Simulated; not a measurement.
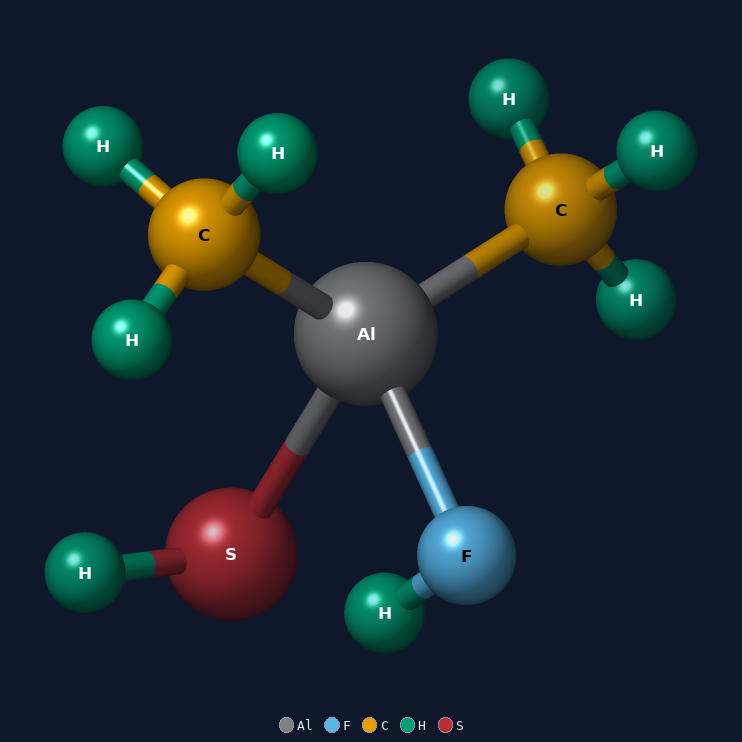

The geometry was computed by a saddle-point search with PBE0-D4/def2-TZVP. Method: RKS PBE0-D4/def2-TZVPP.

> Give the HOMO energy (Kohn–Sham orbital) at this level.

−7.83 eV.

> Estimate the HOMO–LUMO gap.

8.14 eV.

Time and hardware: the PBE0-D4/def2-TZVPP run behind this (13 atoms in its input) took 2.7 s on 8 threads of Arm Neoverse V1. The host was shared with other jobs. The program was a development build.
